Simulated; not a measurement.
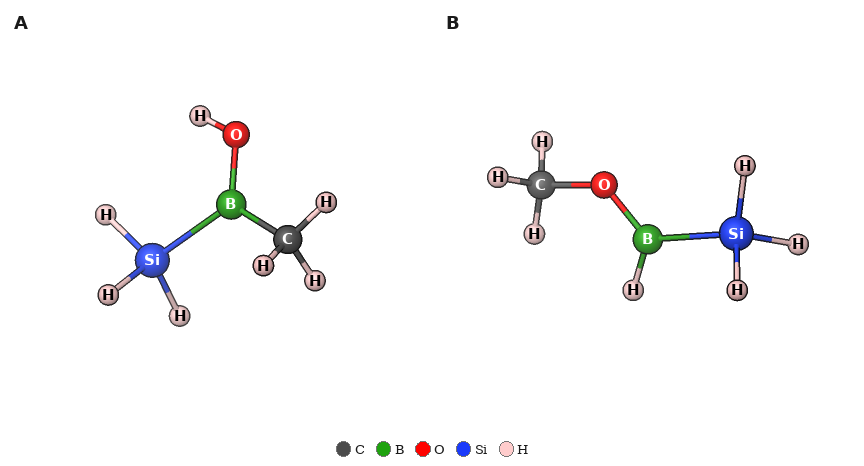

2 stationary structures of one formula. Geometries: PBE0-D4/def2-TZVP. Electronic energies: CCSD(T)/CBS (MP2 limit from def2-TZVPP and def2-QZVPP plus CCSD(T) − MP2), without zero-point energy. Each is one conformer, not always the lowest.

### How are they related?

They are constitutional isomers of CH7BOSi: A `CB(O)[SiH3]`, B `COB[SiH3]`.

### Which is lowest in energy, and by how much?

A is lowest (a minimum); B lies 1.025 eV above it (a minimum).
